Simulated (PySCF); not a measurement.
```xyz
14
charge 0, multiplicity 1
B     0.0422   -0.0432    0.0330
C    -0.2387   -0.5024    1.5206
H    -0.2648   -1.6035    1.5786
H    -1.1781   -0.1153    1.9416
H     0.5893   -0.1829    2.1756
C     1.3577   -0.4777   -0.7316
H     1.4310   -1.5774   -0.7665
H     2.2454   -0.1317   -0.1764
H     1.4282   -0.0968   -1.7609
B    -1.1537    0.9958   -0.8019
H    -2.1525    1.3272   -0.2129
H    -0.9403    1.3471   -1.9355
H    -1.0579   -0.2992   -0.7471
H    -0.1272    1.3162   -0.0735
```

What structure does this define?

The molecule is C₂H₁₀B₂. Coordination, clear cases only: 2 C tetrahedral.

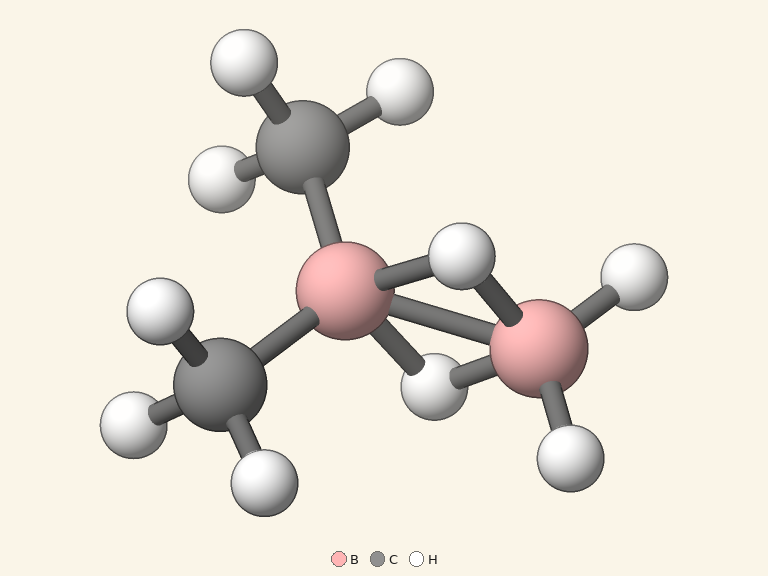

Figure drawn from computed geometries.

The PBE0/pcSseg-1 NMR shielding run behind this (14 atoms in its input) took 20 s (wall time) on one thread of Intel Xeon at 2.7 GHz, with a peak memory of 0.59 GiB. The host was shared with other jobs, which can slow a run.
